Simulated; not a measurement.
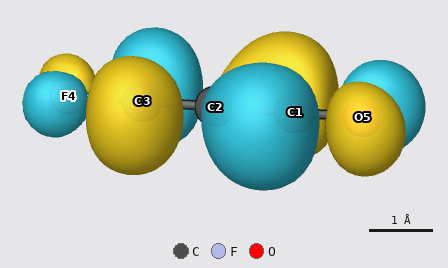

Figure. C3FO (SMILES O=[C+]C#CF) (charge +1). The LUMO at ±0.1 Å⁻³ᐟ² (yellow and cyan are the two phases), seen from one side.

Geometry: B3LYP-D3(BJ)/6-311G**.

Method: isolated molecule in a Gaussian basis; Kohn-Sham density functional theory, functional PBE0.

Input

```
crystal:
  periodic: [false, false, false]
  atoms:
    - {symbol: C, position_ang: [0.000000, 0.000000, -1.298106]}
    - {symbol: C, position_ang: [0.000000, 0.000000, 0.026090]}
    - {symbol: C, position_ang: [0.000000, 0.000000, 1.237094]}
    - {symbol: F, position_ang: [0.000000, 0.000000, 2.459337]}
    - {symbol: O, position_ang: [0.000000, 0.000000, -2.424415]}
basis:
  gaussian: {orbitals: def2-TZVPD}
total_charge: 1
hamiltonian: {xc: pbe0}
output: {forces: true, orbitals: {seedname: orbitals}}
```

Command:

```sh
dft run input.yaml --threads 2 --pin off --max-ram 4350MiB --events-out events.jsonl --progress --plain --runs-dir runs
```

Question: Where does this orbital lie, and at what energy?

Answer: By Hirshfeld shares it lies mainly on C1 (about 30 %), C3 (about 25 %), O5 (about 20 %), C2 (about 15 %) and F4 (about 10 %). It is one of a degenerate set, so its orientation is arbitrary. Its energy is −9.37 eV.

Run time: the run behind this (5 atoms in its input) needed 3.3 s (wall time) on 2 threads of Arm Neoverse V2. The host was shared, so the time is rough. The program was a development build.
